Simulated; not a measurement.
## Nudged elastic band of C$_{3}$H$_{11}$ClSi$_{2}$

C$_{3}$H$_{11}$ClSi$_{2}$, SMILES C[SiH2]CC([SiH3])Cl, computed with RKS PBE0/STO-3G.

It belongs to a series of runs on one base structure; here: band between the two ends. Figures and captions count atoms from 1; the log counts them from 0 in places.

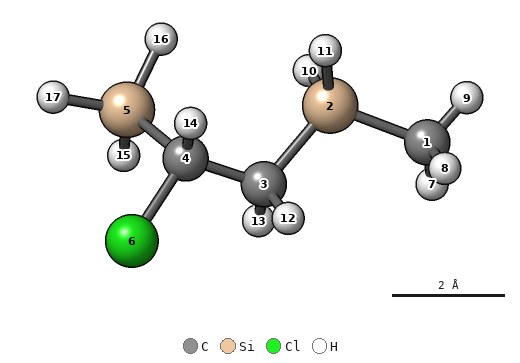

Fig. 1: The structure as given in the input (ball-and-stick view, seen at a tilt; atoms are numbered from 1 in the order of the input).

### The input
```yaml
crystal:
  periodic: [false, false, false]
  atoms:
    - { symbol: C, position_ang: [-2.154618, -1.762406, -0.828537] }
    - { symbol: Si, position_ang: [-0.878707, -0.933374, 0.253811] }
    - { symbol: C, position_ang: [-0.129593, 0.536976, -0.658727] }
    - { symbol: C, position_ang: [0.684036, 1.491832, 0.243008] }
    - { symbol: Si, position_ang: [2.289394, 0.794002, 0.964712] }
    - { symbol: Cl, position_ang: [1.127455, 3.014406, -0.733592] }
    - { symbol: H, position_ang: [-1.710372, -2.122496, -1.761127] }
    - { symbol: H, position_ang: [-2.962788, -1.072632, -1.088831] }
    - { symbol: H, position_ang: [-2.600981, -2.621632, -0.319016] }
    - { symbol: H, position_ang: [0.16148, -1.874629, 0.59583] }
    - { symbol: H, position_ang: [-1.490604, -0.463732, 1.475106] }
    - { symbol: H, position_ang: [-0.945415, 1.108894, -1.121353] }
    - { symbol: H, position_ang: [0.505898, 0.179969, -1.479549] }
    - { symbol: H, position_ang: [0.036528, 1.880038, 1.047861] }
    - { symbol: H, position_ang: [3.091194, 0.248057, -0.101958] }
    - { symbol: H, position_ang: [1.95707, -0.249366, 1.905332] }
    - { symbol: H, position_ang: [3.001123, 1.845593, 1.647132] }
basis:
  gaussian: { orbitals: STO-3G }
hamiltonian:
  xc: pbe0
neb:
  order_check: false
  images: 7
  f_tol: 0.05
  max_iterations: 50
  initial_path: idpp
  spring: { min: 2.0, max: 10.0 }
  final_atoms:
    - { symbol: C, position_ang: [-2.06286806, -1.10043687, 0.19133771] }
    - { symbol: Si, position_ang: [-0.41875071, -1.40656193, -0.64083187] }
    - { symbol: C, position_ang: [0.38094487, 0.20755142, -1.19994167] }
    - { symbol: C, position_ang: [0.47021914, 1.29825931, -0.10978428] }
    - { symbol: Si, position_ang: [1.61261303, 0.92685208, 1.35403197] }
    - { symbol: Cl, position_ang: [1.06055582, 2.88186906, -0.89215978] }
    - { symbol: H, position_ang: [-2.74032444, -0.5386997, -0.45873304] }
    - { symbol: H, position_ang: [-1.94589182, -0.53489541, 1.12046293] }
    - { symbol: H, position_ang: [-2.55191688, -2.04676579, 0.44107956] }
    - { symbol: H, position_ang: [-0.60652092, -2.22749033, -1.81411318] }
    - { symbol: H, position_ang: [0.4681, -2.09829214, 0.26502176] }
    - { symbol: H, position_ang: [-0.19851616, 0.60752309, -2.04305082] }
    - { symbol: H, position_ang: [1.3870285, -0.00390471, -1.58572522] }
    - { symbol: H, position_ang: [-0.54353417, 1.54934349, 0.24621687] }
    - { symbol: H, position_ang: [2.90739835, 0.53049246, 0.85886448] }
    - { symbol: H, position_ang: [1.0372852, -0.14803813, 2.12711166] }
    - { symbol: H, position_ang: [1.72527824, 2.10269409, 2.18031492] }
```

Machine: 1 thread of Arm Neoverse V2, 24 GiB of memory available, shared host.

Run as:
```bash
dft run input.yaml --threads 1 --pin off --max-ram 2048MiB --backend cpu --events-out ev --progress --plain --runs-dir out
```

### What the program printed
```
Engine: dft, aarch64-unknown-linux-gnu
Functional definition: PBE0
  parameter a = 0.25
  parameter kappa = 0.804
  parameter beta = 0.06672455060314922
  exchange = (1 - a)*pbe_x(kappa = kappa, mu = beta*pi^2/3) + a*exact_x
  correlation = pbe_c(beta = beta)
731 factors; integrals over basis functions are off by at most 1.2e-5 eV
mean field evaluation 1: about -31196.8823 eV, gradient 2.2e1 eV
mean field evaluation 2: about -31197.4427 eV, gradient 1.9e1 eV
mean field evaluation 4: about -31198.6664 eV, gradient 3.6e-1 eV
mean field evaluation 8: about -31198.6178 eV, gradient 1.0e-2 eV
mean field -31198.61775902 eV, -1146.5280554613 hartree, gradient 7.9e-6 eV, S^2 0.000000; 0 other end points of the search recorded, 0 dependent functions left out
the calculation of the forces begins
reference -31198.61778117 eV, -1146.5280562755 hartree; 37, 37 occupied and 16, 16 virtual orbitals, 731 factors
735 factors; integrals over basis functions are off by at most 3.6e-5 eV
mean field evaluation 16: about -31197.4379 eV, gradient 1.9e1 eV
mean field -31198.61064842 eV, -1146.5277941514 hartree, gradient 1.1e-5 eV, S^2 0.000000; 0 other end points of the search recorded, 0 dependent functions left out
[... from here on the field's lines of each further geometry are left out, up to the last ...]
NEB iter   1: max|band force component| = 2.010e0 eV/Å  barrier→ = 0.3689 eV  barrier← = 0.3618 eV  Δτ_max = 0.2000 Å  (196 SCF iters)
NEB iter   2: max|band force component| = 8.145e-1 eV/Å  barrier→ = 0.0930 eV  barrier← = 0.0859 eV  Δτ_max = 0.1085 Å  (174 SCF iters)
NEB iter   3: max|band force component| = 3.419e-1 eV/Å  barrier→ = 0.0671 eV  barrier← = 0.0600 eV  CI = image 4  Δτ_max = 0.0748 Å  (171 SCF iters)
NEB iter   4: max|band force component| = 9.215e-2 eV/Å  barrier→ = 0.0611 eV  barrier← = 0.0540 eV  CI = image 4  Δτ_max = 0.0889 Å  (168 SCF iters)
NEB iter   5: max|band force component| = 7.040e-2 eV/Å  barrier→ = 0.0568 eV  barrier← = 0.0497 eV  CI = image 4  Δτ_max = 0.1060 Å  (169 SCF iters)
NEB iter   6: max|band force component| = 6.495e-2 eV/Å  barrier→ = 0.0545 eV  barrier← = 0.0474 eV  CI = image 4  Δτ_max = 0.1110 Å  (168 SCF iters)
NEB iter   7: max|band force component| = 3.250e-2 eV/Å  barrier→ = 0.0526 eV  barrier← = 0.0455 eV  CI = image 4  Δτ_max = 0.0867 Å  (168 SCF iters)
NEB iter   8: max|band force component| = 4.478e-1 eV/Å  barrier→ = 0.0519 eV  barrier← = 0.0448 eV  CI = image 4  Δτ_max = 0.1970 Å  (24 SCF iters)
NEB iter   9: max|band force component| = 1.225e-1 eV/Å  barrier→ = 0.0515 eV  barrier← = 0.0444 eV  CI = image 4  Δτ_max = 0.0725 Å  (167 SCF iters)
NEB iter  10: max|band force component| = 6.384e-2 eV/Å  barrier→ = 0.0515 eV  barrier← = 0.0444 eV  CI = image 4  Δτ_max = 0.0104 Å  (167 SCF iters)
the calculation of the forces begins
reference -31198.59858508 eV, -1146.5273508319 hartree; 37, 37 occupied and 16, 16 virtual orbitals, 733 factors
732 factors; integrals over basis functions are off by at most 3.2e-5 eV
mean field -31198.56628791 eV, -1146.5261639330 hartree, gradient 6.5e-5 eV, S^2 0.000000; 1 other end points of the search recorded, 0 dependent functions left out
the calculation of the forces begins
reference -31198.56630982 eV, -1146.5261647381 hartree; 37, 37 occupied and 16, 16 virtual orbitals, 732 factors
NEB iter  11: max|band force component| = 1.499e-2 eV/Å  barrier→ = 0.0515 eV  barrier← = 0.0444 eV  CI = image 4  Δτ_max = 0.0000 Å  (282 SCF iters)
```

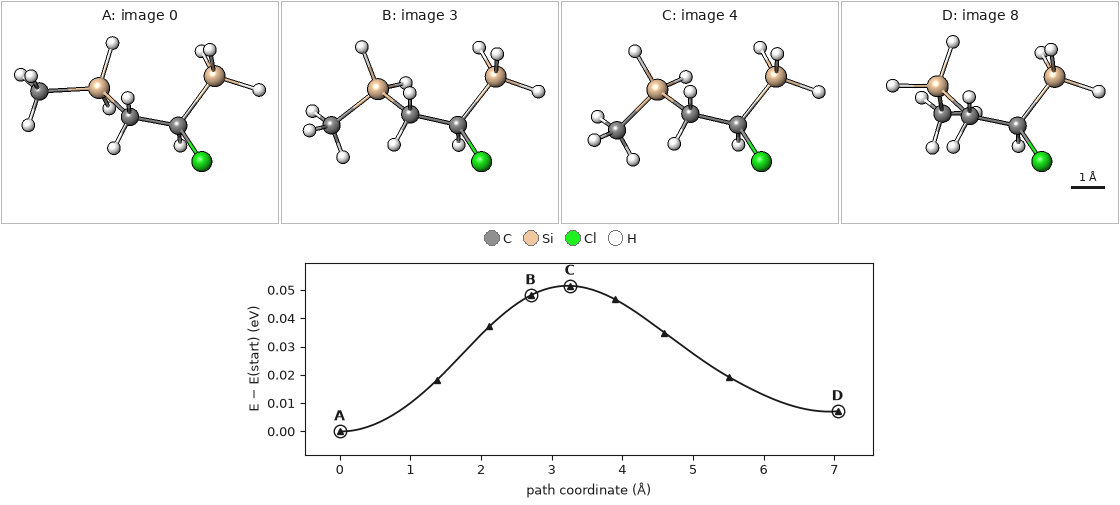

Fig. 2: Images of the last band (counted from 0; ball-and-stick, seen at a tilt) above the energy along the path; the line is a cubic interpolation that uses the forces. The highest image is number 4, 0.051 eV above the start and 0.044 eV above the end (the climbing image); the end lies 0.007 eV above the start. The path is 7.05 Å long. The band converged in 11 iterations.

```
Total energy: -31198.56630982 eV, -1146.5261647381 hartree
Atom 0 at    -2.400291    -1.371080    -0.450305 Å, force    -0.000305     0.001501     0.000455 eV/Å
Atom 1 at    -0.602341    -1.283883     0.047170 Å, force    -0.000193    -0.005201    -0.001494 eV/Å
Atom 2 at     0.269986     0.105099    -0.895313 Å, force    -0.001072     0.001823     0.003012 eV/Å
Atom 3 at     0.609328     1.338402    -0.026502 Å, force     0.000356    -0.001989    -0.004080 eV/Å
Atom 4 at     2.073381     1.131782     1.156149 Å, force     0.002627     0.000738     0.004512 eV/Å
Atom 5 at     1.011572     2.777960    -1.138288 Å, force     0.001323     0.002340    -0.000128 eV/Å
Atom 6 at    -2.506596    -1.570730    -1.520630 Å, force     0.000212     0.000066    -0.000101 eV/Å
Atom 7 at    -2.918357    -0.432030    -0.234166 Å, force    -0.000696    -0.000115    -0.000172 eV/Å
Atom 8 at    -2.918281    -2.168990     0.090258 Å, force     0.000531     0.000266     0.000172 eV/Å
Atom 9 at     0.051184    -2.537671    -0.248207 Å, force     0.000094    -0.000246     0.000179 eV/Å
Atom 10 at    -0.507356    -1.045105     1.468202 Å, force     0.001104     0.001006    -0.000688 eV/Å
Atom 11 at    -0.387327     0.427500    -1.713929 Å, force    -0.000290    -0.000023     0.000253 eV/Å
Atom 12 at     1.187289    -0.271712    -1.365241 Å, force    -0.000371    -0.000330     0.000618 eV/Å
Atom 13 at    -0.290613     1.676360     0.515165 Å, force     0.000308    -0.000338     0.000681 eV/Å
Atom 14 at     3.250834     0.812328     0.387930 Å, force    -0.001184    -0.000106    -0.001583 eV/Å
Atom 15 at     1.792709     0.055032     2.075460 Å, force    -0.001569    -0.000337    -0.000688 eV/Å
Atom 16 at     2.265978     2.356239     1.892349 Å, force    -0.000877     0.000943    -0.000949 eV/Å
Dipole moment:    -0.127327    -0.465150     0.303366 e Å
this run last wrote the band of iteration 11 to [file]; this run last wrote the band within `neb.f_tol` of iteration 7 to [file]
```

### The last band as extended XYZ (Å, eV, eV/Å)
```
17
Properties=species:S:1:pos:R:3:forces:R:3 image=0 energy=-31198.61776
C    -2.1546   -1.7624   -0.8285    0.0014   0.0016  -0.0015
Si   -0.8787   -0.9334    0.2538   -0.0012  -0.0001   0.0028
C    -0.1296    0.5370   -0.6587    0.0029   0.0032  -0.0031
C     0.6840    1.4918    0.2430   -0.0012  -0.0032   0.0045
Si    2.2894    0.7940    0.9647   -0.0025  -0.0030  -0.0019
Cl    1.1275    3.0144   -0.7336   -0.0006   0.0001  -0.0023
H    -1.7104   -2.1225   -1.7611   -0.0004  -0.0003   0.0001
H    -2.9628   -1.0726   -1.0888    0.0001  -0.0002   0.0001
H    -2.6010   -2.6216   -0.3190    0.0005   0.0002   0.0007
H     0.1615   -1.8746    0.5958    0.0006  -0.0012  -0.0006
H    -1.4906   -0.4637    1.4751   -0.0005   0.0004   0.0011
H    -0.9454    1.1089   -1.1214    0.0001   0.0003   0.0000
H     0.5059    0.1800   -1.4795   -0.0003  -0.0003  -0.0005
H     0.0365    1.8800    1.0479   -0.0008   0.0016   0.0001
H     3.0912    0.2481   -0.1020    0.0020   0.0012   0.0002
H     1.9571   -0.2494    1.9053    0.0005  -0.0008   0.0005
H     3.0011    1.8456    1.6471   -0.0007   0.0005  -0.0004
17
Properties=species:S:1:pos:R:3:forces:R:3 image=1 energy=-31198.59960
C    -2.3060   -1.6221   -0.6798    0.0027  -0.0045  -0.0020
Si   -0.7353   -1.0658    0.1631   -0.0039   0.0070   0.0049
C     0.0311    0.3760   -0.7881   -0.0026   0.0015   0.0001
C     0.6691    1.4474    0.1235    0.0012   0.0016  -0.0001
Si    2.2174    0.9160    1.0732    0.0023  -0.0011  -0.0009
Cl    1.1261    2.9324   -0.9026    0.0022  -0.0001   0.0019
H    -2.1188   -1.9321   -1.7119    0.0058  -0.0054  -0.0018
H    -3.0449   -0.8156   -0.7030    0.0000  -0.0050  -0.0057
H    -2.7549   -2.4694   -0.1528    0.0024  -0.0039  -0.0021
H     0.2083   -2.1572    0.2317    0.0006   0.0053   0.0063
H    -1.0347   -0.6372    1.5097   -0.0077   0.0048   0.0011
H    -0.7533    0.8553   -1.3889   -0.0045   0.0043   0.0044
H     0.7819    0.0026   -1.4963   -0.0050   0.0034  -0.0016
H    -0.0932    1.8379    0.8191    0.0027   0.0024   0.0027
H     3.2403    0.5226    0.1367   -0.0012  -0.0055  -0.0034
H     1.8761   -0.2049    1.9168   -0.0003  -0.0016  -0.0015
H     2.6720    2.0137    1.8899    0.0053  -0.0033  -0.0021
17
Properties=species:S:1:pos:R:3:forces:R:3 image=2 energy=-31198.58067
C    -2.3686   -1.5180   -0.5934    0.0009  -0.0042  -0.0018
Si   -0.6822   -1.1485    0.1186   -0.0050   0.0019   0.0050
C     0.1292    0.2668   -0.8388   -0.0021   0.0045   0.0011
C     0.6543    1.4050    0.0649   -0.0002  -0.0003  -0.0029
Si    2.1763    0.9935    1.1118    0.0055   0.0009   0.0003
Cl    1.0907    2.8752   -0.9914    0.0038  -0.0002   0.0027
H    -2.3050   -1.7983   -1.6488    0.0045  -0.0054  -0.0028
H    -3.0248   -0.6456   -0.5197   -0.0013  -0.0049  -0.0053
H    -2.8492   -2.3419   -0.0574    0.0024  -0.0037  -0.0023
H     0.1565   -2.3226    0.0489    0.0026   0.0053   0.0066
H    -0.8206   -0.7708    1.5058   -0.0057   0.0070   0.0010
H    -0.6120    0.6884   -1.5307   -0.0053   0.0038   0.0041
H     0.9500   -0.1162   -1.4584   -0.0051   0.0025  -0.0018
H    -0.1652    1.7790    0.7019    0.0026   0.0030   0.0026
H     3.2708    0.6475    0.2397   -0.0004  -0.0050  -0.0030
H     1.8645   -0.1296    1.9637   -0.0011  -0.0022  -0.0029
H     2.5164    2.1357    1.9232    0.0040  -0.0030  -0.0005
17
Properties=species:S:1:pos:R:3:forces:R:3 image=3 energy=-31198.56965
C    -2.3972   -1.4355   -0.5234   -0.0002  -0.0005   0.0020
Si   -0.6445   -1.2171    0.0832    0.0005  -0.0060   0.0008
C     0.2050    0.1796   -0.8694   -0.0020   0.0122   0.0004
C     0.6355    1.3689    0.0194   -0.0011  -0.0042  -0.0037
Si    2.1323    1.0609    1.1365    0.0057   0.0030   0.0012
Cl    1.0524    2.8253   -1.0642    0.0028  -0.0010   0.0019
H    -2.4228   -1.6815   -1.5889    0.0031  -0.0030  -0.0024
H    -2.9811   -0.5216   -0.3788   -0.0021  -0.0026  -0.0032
H    -2.9020   -2.2418    0.0173    0.0017  -0.0017  -0.0017
H     0.0990   -2.4420   -0.0997    0.0011   0.0016   0.0054
H    -0.6609   -0.9017    1.4925   -0.0040   0.0041  -0.0003
H    -0.4932    0.5515   -1.6311   -0.0038   0.0019   0.0013
H     1.0784   -0.2052   -1.4112   -0.0039   0.0002  -0.0001
H    -0.2263    1.7253    0.6090    0.0012   0.0021   0.0013
H     3.2714    0.7365    0.3144   -0.0001  -0.0035  -0.0013
H     1.8425   -0.0462    2.0163   -0.0006  -0.0008  -0.0020
H     2.3926    2.2440    1.9182    0.0017  -0.0016   0.0004
17
Properties=species:S:1:pos:R:3:forces:R:3 image=4 energy=-31198.56629
C    -2.4003   -1.3711   -0.4503   -0.0003   0.0015   0.0005
Si   -0.6023   -1.2839    0.0472   -0.0002  -0.0052  -0.0015
C     0.2700    0.1051   -0.8953   -0.0011   0.0018   0.0030
C     0.6093    1.3384   -0.0265    0.0004  -0.0020  -0.0041
Si    2.0734    1.1318    1.1561    0.0026   0.0007   0.0045
Cl    1.0116    2.7780   -1.1383    0.0013   0.0023  -0.0001
H    -2.5066   -1.5707   -1.5206    0.0002   0.0001  -0.0001
H    -2.9184   -0.4320   -0.2342   -0.0007  -0.0001  -0.0002
H    -2.9183   -2.1690    0.0903    0.0005   0.0003   0.0002
H     0.0512   -2.5377   -0.2482    0.0001  -0.0002   0.0002
H    -0.5074   -1.0451    1.4682    0.0011   0.0010  -0.0007
H    -0.3873    0.4275   -1.7139   -0.0003   0.0000   0.0003
H     1.1873   -0.2717   -1.3652   -0.0004  -0.0003   0.0006
H    -0.2906    1.6764    0.5152    0.0003  -0.0003   0.0007
H     3.2508    0.8123    0.3879   -0.0012  -0.0001  -0.0016
H     1.7927    0.0550    2.0755   -0.0016  -0.0003  -0.0007
H     2.2660    2.3562    1.8923   -0.0009   0.0009  -0.0009
17
Properties=species:S:1:pos:R:3:forces:R:3 image=5 energy=-31198.57105
C    -2.3828   -1.3002   -0.3553   -0.0001  -0.0045  -0.0021
Si   -0.5512   -1.3605    0.0039   -0.0025   0.0065   0.0078
C     0.3421    0.0243   -0.9213    0.0044   0.0075  -0.0038
C     0.5726    1.3025   -0.0810   -0.0014  -0.0122   0.0047
Si    1.9927    1.2126    1.1683   -0.0063   0.0041  -0.0031
Cl    0.9501    2.7266   -1.2211    0.0008  -0.0004  -0.0050
H    -2.5800   -1.4411   -1.4221   -0.0039   0.0038   0.0021
H    -2.8182   -0.3407   -0.0609    0.0045   0.0024   0.0047
H    -2.9144   -2.0875    0.1876   -0.0012   0.0022   0.0017
H    -0.0091   -2.6293   -0.4227   -0.0016  -0.0009  -0.0068
H    -0.3306   -1.2241    1.4243    0.0053  -0.0061  -0.0014
H    -0.2629    0.2891   -1.7989    0.0011  -0.0029  -0.0028
H     1.3046   -0.3359   -1.3064    0.0022   0.0009  -0.0013
H    -0.3676    1.6092    0.4085   -0.0026  -0.0010  -0.0043
H     3.2109    0.9099    0.4589    0.0009  -0.0011   0.0075
H     1.7194    0.1680    2.1260    0.0023   0.0012   0.0013
H     2.1055    2.4766    1.8522   -0.0020   0.0006   0.0010
17
Properties=species:S:1:pos:R:3:forces:R:3 image=6 energy=-31198.58285
C    -2.3448   -1.2263   -0.2328   -0.0001  -0.0001  -0.0052
Si   -0.4980   -1.4311   -0.0464   -0.0014  -0.0006   0.0131
C     0.4099   -0.0488   -0.9566   -0.0008   0.0083  -0.0043
C     0.5405    1.2664   -0.1526    0.0014  -0.0157   0.0036
Si    1.8887    1.2809    1.1772   -0.0074   0.0075   0.0013
Cl    0.9277    2.6637   -1.3224    0.0021  -0.0012  -0.0050
H    -2.6422   -1.2831   -1.2841   -0.0054   0.0055   0.0038
H    -2.6852   -0.2624    0.1569    0.0052   0.0022   0.0060
H    -2.8824   -2.0116    0.3071    0.0019   0.0023   0.0028
H    -0.0856   -2.6949   -0.6106   -0.0014   0.0009  -0.0109
H    -0.1438   -1.4178    1.3532    0.0086  -0.0044  -0.0024
H    -0.1435    0.1622   -1.8817    0.0018  -0.0038  -0.0046
H     1.4073   -0.3894   -1.2632    0.0019  -0.0001  -0.0005
H    -0.4381    1.5516    0.2704   -0.0018  -0.0012  -0.0057
H     3.1527    0.9754    0.5544   -0.0011  -0.0006   0.0069
H     1.5873    0.2826    2.1749   -0.0012  -0.0001   0.0001
H     1.9308    2.5821    1.7963   -0.0022   0.0011   0.0010
17
Properties=species:S:1:pos:R:3:forces:R:3 image=7 energy=-31198.59856
C    -2.2722   -1.1410   -0.0581    0.0018  -0.0012  -0.0015
Si   -0.4393   -1.4953   -0.1145   -0.0008  -0.0003  -0.0003
C     0.4761   -0.1147   -1.0163   -0.0042   0.0035   0.0073
C     0.5193    1.2327   -0.2588    0.0062  -0.0065  -0.0003
Si    1.7334    1.3297    1.1914   -0.0054  -0.0064   0.0045
Cl    0.9973    2.5834   -1.4497    0.0029   0.0048  -0.0067
H    -2.6876   -1.0537   -1.0664   -0.0024   0.0042   0.0042
H    -2.4885   -0.2091    0.4723    0.0032   0.0014   0.0051
H    -2.8094   -1.9453    0.4535    0.0020   0.0023   0.0021
H    -0.2002   -2.7252   -0.8326   -0.0006  -0.0006  -0.0035
H     0.0755   -1.6394    1.2267    0.0056  -0.0037  -0.0037
H    -0.0260    0.0451   -1.9802    0.0007  -0.0009  -0.0020
H     1.4996   -0.4365   -1.2491    0.0013   0.0016   0.0000
H    -0.4979    1.5201    0.0579   -0.0013  -0.0014  -0.0056
H     3.0500    0.9791    0.7196   -0.0019   0.0013   0.0028
H     1.3240    0.4012    2.2176   -0.0040   0.0002   0.0011
H     1.7270    2.6682    1.7267   -0.0032   0.0017  -0.0036
17
Properties=species:S:1:pos:R:3:forces:R:3 image=8 energy=-31198.61065
C    -2.0742   -1.0130    0.4192    0.0012   0.0031  -0.0006
Si   -0.4242   -1.5157   -0.2980   -0.0006  -0.0044  -0.0056
C     0.3952   -0.0826   -1.2104   -0.0005  -0.0007   0.0064
C     0.4826    1.2329   -0.4055   -0.0004   0.0030  -0.0016
Si    1.6064    1.2085    1.1184    0.0035   0.0006  -0.0026
Cl    1.0947    2.5851   -1.5302    0.0012   0.0033   0.0005
H    -2.7399   -0.6155   -0.3527    0.0037  -0.0019   0.0031
H    -1.9620   -0.2460    1.1911   -0.0009  -0.0028  -0.0030
H    -2.5740   -1.8714    0.8779   -0.0005   0.0017  -0.0005
H    -0.6069   -2.5879   -1.2482    0.0000  -0.0006   0.0047
H     0.4472   -1.9808    0.7555   -0.0038   0.0004  -0.0021
H    -0.1720    0.1118   -2.1307    0.0003   0.0005   0.0020
H     1.4034   -0.3847   -1.5236   -0.0015   0.0002   0.0005
H    -0.5326    1.5665   -0.1306    0.0023  -0.0014   0.0001
H     2.9028    0.6993    0.7457   -0.0009  -0.0011  -0.0005
H     1.0138    0.3484    2.1150    0.0010  -0.0008  -0.0007
H     1.7207    2.5447    1.6471   -0.0040   0.0010  -0.0002
```

### Summary

| quantity | value |
| --- | --- |
| outcome | converged |
| highest image above the start | 0.051 eV |
| highest image above the end | 0.044 eV |
| wall time | 5.3 min |
| peak memory | 0.15 GiB |

### Notes

Whether the highest image is a saddle point, and of what order, was not checked.
